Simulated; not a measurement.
Single-point calculation, with input and output: In3GaP4

System: In3GaP4 (R3m, 8 atoms in the cell).
Method: DFT, r2SCAN, plane waves, PAW.

The structure was built on a prototype by a generator; it need not be a known phase. The geometry comes from this level: r2SCAN.

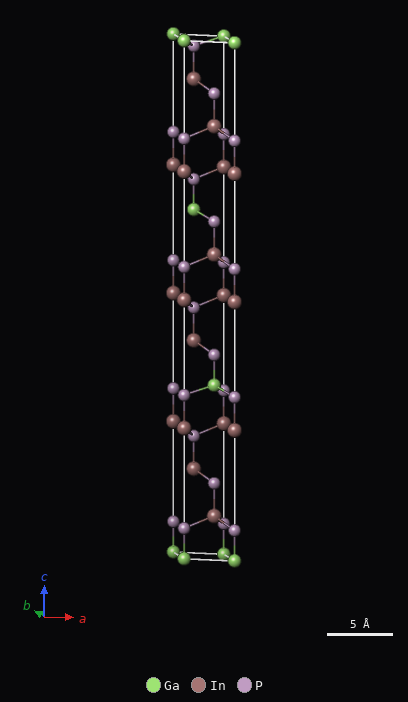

Fig. 1: The structure (ball-and-stick view of the cell 3 times as large as that of the calculation, set on its symmetry axes, seen slightly off an axis). An atom can appear more than once, as a periodic image. Near neighbours in the periodic cell (some may lie outside the picture): Ga has 4 P at 2.36 to 2.47 Å; In has 4 P at 2.53 to 2.56 Å; P has 3 Ga at 2.47 Å and 1 In at 2.56 Å; P has 4 In at 2.53 to 2.55 Å; P has 1 Ga at 2.36 Å and 3 In at 2.53 Å.

## Input file
```yaml
crystal:
  lattice:
    - [2.0489609394, 1.1829681499, 13.4160019928]
    - [-2.0489609394, 1.1829681499, 13.4160019928]
    - [0.0, -2.3659362998, 13.4160019928]
  atoms:
    - { symbol: Ga, position: [1.0002957054, 0.0002957054, 0.0002957054] }
    - { symbol: In, position: [0.2524361742, 0.2524361742, 0.2524361742] }
    - { symbol: In, position: [0.5000764354, 0.5000764354, 0.5000764354] }
    - { symbol: In, position: [0.7477629142, 0.7477629142, 0.7477629142] }
    - { symbol: P, position: [0.3160865723, 0.3160865723, 0.3160865723] }
    - { symbol: P, position: [0.5633765495, 0.5633765495, 0.5633765495] }
    - { symbol: P, position: [0.8110632141, 0.8110632141, 0.8110632141] }
    - { symbol: P, position: [0.0589024351, 0.0589024351, 0.0589024351] }
kpoints:
  mp_grid: { grid: [6, 6, 6] }
hamiltonian:
  xc: r2scan
scf:
  occupations: { method: fixed }
dielectric: {}
```

Run as:
```bash
dft run input.yaml --threads 4 --pin off --max-ram 6451MiB --backend cpu --events-out ev --progress --plain --runs-dir out
```

## Output
```
Engine: dft, x86_64-unknown-linux-gnu
Pseudopotentials: kind: paw
Pseudopotential: Ga, paw, valence charge 13, recommended cutoff 500 eV (meta_gga), Ga.paw
Pseudopotential: In, paw, valence charge 13, recommended cutoff 500 eV (meta_gga), In.paw
Pseudopotential: P, paw, valence charge 5, recommended cutoff 500 eV (meta_gga), P.paw
Functional definition: r2SCAN
  parameter k0 = 0.174
  parameter k1 = 0.065
  parameter a1 = 4.9479
  exchange = r2scan_x(k0 = k0, k1 = k1, a1 = a1)
  correlation = r2scan_c
Error: memory limit exceeded: the `dfpt response` phase of `zone-centre response` needs 6.45 GiB against the run's memory maximum of 6.30 GiB; largest carriers: ion tables 2.54 GiB, response scratch 1.69 GiB, field vectors 0.54 GiB, unmodelled-tail allowance 0.36 GiB, scf state 0.24 GiB; this run sums exchange and correlation at basis.xc_grid: 4, the cube of that many points for each of the dense grid. On files that bring a core charge, response scratch and ion tables hold fields on all of them; on others response scratch grows little with them; f_xc linearisation point stands on all of them where there is room: a lower basis.xc_grid, in every deck of a series, takes less, down to 1, the dense grid itself (not on a resume, whose deck is fixed; beside a core charge retained responses take more at 1), and moves the response's figures (dielectric, § Limitations, phonons.method, § Limitations, and basis.xc_grid in the input reference give some figures); where the plan of --dry-run lists this phase it prices a typed number (where the key is left out runs that use forces, runs that use the stress, dielectric runs by a finite field, finite-displacement phonons, runs of phonons.displacement_patterns under a GGA or a meta-GGA, phonons by method: dfpt, dielectric runs by the response, runs on support functions, runs on PAW files under a meta-GGA or a hybrid on one, runs at kind: all_electron or under a hybrid on a GGA, runs under a text's formulas of a gradient, and runs on PAW files that evaluate rPW86 or Becke's exchange or LYP's correlation can take a finer level, which can go by the root key accuracy; a number is taken as typed); wavefunction blocks cannot be spilled: a `dielectric` calculation is not among those that spill (`scf`, `evaluate`, and `md` and `relax` at a fixed cell)
with nothing else changed it takes a maximum of at least 6.45 GiB, with nothing to spare, and 7.10 GiB leaves up to a tenth: --max-ram 7.10GiB where that set the maximum, else more of the term that did, and with no share typed, where 7.10 GiB is over 0.88 of the host's memory or its container's limit, a share of 0.88 or more that holds the maximum too (--max-ram-frac F), where one does; The budget is ten elevenths of this run's memory maximum, which was set by `override`, `--max-ram`. Only more of that lifts it, as far as the next of its terms, where there is one: `probe`, the memory found free on the host or within its container's limit (plus what this process already holds); `hard-limit-fraction`, `--max-ram-frac`'s share of the host's memory or its container's limit, at most the whole. Or run on fewer --threads (every phase holds memory for each worker), or reduce the deck (k-points, bands, cutoff, basis.xc_grid; a resume cannot: its deck is fixed); --dry-run prints the memory plan (there is none under scf.eigensolver.kind: dense, nor of a phonons: deck that is refused for the q-mesh of its integrals; under relax.cell it leaves out what runs after the relaxation; the manual's page Python interface lists what else it leaves out, under The engine at run.memory_plan())
```

## What the run reported

```json
{"quantity": "outcome", "value": "refused by the program"}
{"quantity": "space group (tolerance 0.01 Å)", "value": "R3m (160)"}
{"quantity": "hardware", "value": "4 threads of Intel Xeon (Granite Rapids), 32 GiB of memory available, shared host"}
```

The program refused the input: “memory limit exceeded: the `dfpt response` phase of `zone-centre response` needs 6.45 GiB against the run's memory maximum of 6.30 GiB; largest carriers: ion tables 2.54 GiB, response scratch 1.69 GiB, field vectors 0.54 GiB, unmodelled-tail allowance 0.36 GiB, scf state 0.24 GiB; this run sums exchange and correlation at basis.xc_grid: 4, the cube of that many points for each of the dense grid …”

Timing: the run behind this (8 atoms in its input) lasted 2.1 s of wall time on 4 threads of Intel Xeon 6975P-C (Granite Rapids). The machine was shared, and the program was a development build.
